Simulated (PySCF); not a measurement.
**GW calculation of C₃H₉Si**

C₃H₉Si, multiplicity 2, SMILES [CH2][SiH](C)C, computed with G0W0 (TPSSh)/6-31+G*, UKS (PySCF 2.14.0).

The geometry comes from this level: PBE0-D4/def2-TZVP.

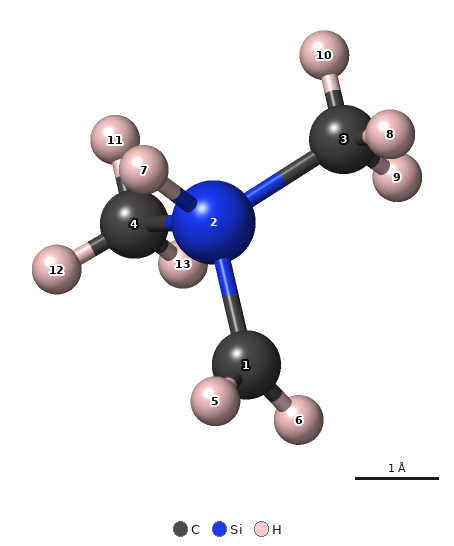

Figure 1. The structure as given in the input (ball-and-stick view, seen at a tilt; atoms are numbered from 1 in the order of the input).

The input (run.py)
```python
# [CH2][SiH](C)C
from pyscf import gto, dft
from pyscf.gw.ugw_ac import UGWAC

mol = gto.M(
    atom=[
    ('C', (-1.595500, 0.674400, -0.782100)),
    ('Si', (0.150400, 0.172000, -0.448600)),
    ('C', (0.814200, 1.061300, 1.063300)),
    ('C', (0.264600, -1.681200, -0.181700)),
    ('H', (-1.920800, 1.124100, -1.714900)),
    ('H', (-2.390300, 0.537500, -0.053000)),
    ('H', (0.973000, 0.544600, -1.636400)),
    ('H', (0.795300, 2.144500, 0.926000)),
    ('H', (0.215500, 0.822600, 1.946600)),
    ('H', (1.846200, 0.761600, 1.264900)),
    ('H', (1.297600, -1.978600, 0.017900)),
    ('H', (-0.084000, -2.230100, -1.059200)),
    ('H', (-0.345800, -1.987400, 0.672200)),
],
    basis='6-31+g*',
    charge=0,
    verbose=3,
    max_memory=1860,
    spin=1,
)

ks = dft.UKS(mol)
ks.xc = 'tpssh'
ks.grids.level = 4
ks.conv_tol = 1e-10
ks.kernel()
if not ks.converged:
    ks = ks.newton().run(ks.mo_coeff, ks.mo_occ)

etot = ks.e_tot
print(f'total energy: {etot:.8f} hartree')

nocc = mol.nelec[0]
orbs = list(range(max(0, nocc - 2), min(mol.nao, nocc + 2)))
mygw = UGWAC(ks)
mygw.orbs = orbs
mygw.kernel()
for s in range(2):
    print('spin', s)
    for p in orbs:
        print('%4d %12.4f %12.4f' % (p + 1, ks.mo_energy[s][p] * 27.211386, mygw.mo_energy[s][p] * 27.211386))
```

Launch command:
```bash
OMP_NUM_THREADS=1 python run.py
```

The program's output
```
WARN: HOMO -0.226861651492413 >= LUMO -0.226861651492411

converged SCF energy = -409.208084673988  <S^2> = 0.75464331  2S+1 = 2.0046379
total energy: -409.20808467 hartree

WARN: GW QP energies may not be sorted from min to max

spin 0
  20      -8.1459     -10.4188
  21      -5.9271      -8.0331
  22      -0.0808       1.2831
  23       0.4514       1.8550
spin 1
  20      -7.9879     -10.2003
  21      -2.4292       0.0413
  22      -0.0200       1.3189
  23       0.5718       1.8770
```

Summary

```csv
quantity,value
outcome,converged
total energy,−409.208085 hartree
basis functions,94
⟨S²⟩,0.755
dipole moment,0.59 D
hardware,"1 thread of Arm Neoverse V1, 24 GiB of memory available, shared host"
wall time,1.7 min
peak memory,0.63 GiB
```
